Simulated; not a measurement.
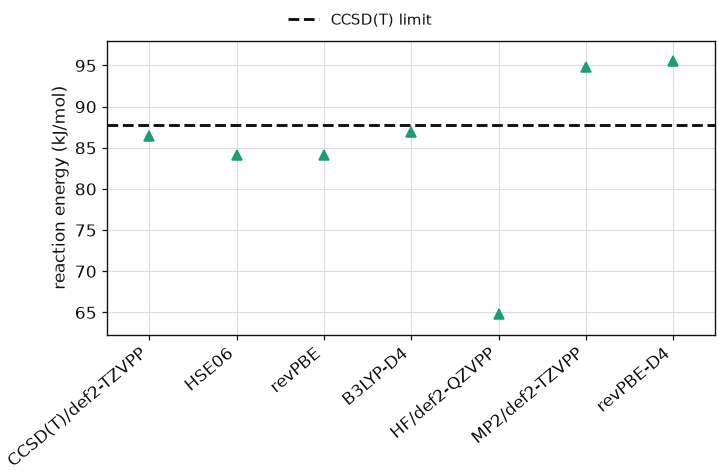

Electronic reaction energy of C₃H₈BCl (CC(C)BCl) + H₂ ([H][H]) → C₃H₉B (BC(C)C) + HCl (Cl) (SMILES in brackets) at several levels (functionals in def2-TZVPP unless a basis is named), isolated molecules at PBE0-D4 triple-zeta geometries, minima by their frequencies, no zero-point or thermal terms. The line is frozen-core CCSD(T) at the basis limit (MP2 extrapolated from triple and quadruple zeta, plus CCSD(T) less MP2 in a smaller set). No dispersion term is added to HSE06 and revPBE. The distance of CCSD(T)/def2-TZVPP and MP2/def2-TZVPP to the limit includes basis error.

What do zero-point energy and temperature add?

Zero-point change 6.5 kJ/mol; at 298.15 K and 1 bar the CCSD(T) limit plus thermal terms gives an enthalpy of reaction of 92.1 and a free energy of 86.9 kJ/mol (harmonic PBE0-D4 modes, ideal gas).

Which level comes closest to the line (CCSD(T) limit), and which misses most?

Closest B3LYP-D4 (86.9 kJ/mol), against 87.7 kJ/mol; farthest HF/def2-QZVPP (64.8 kJ/mol).

Note: one conformer of each flexible molecule.
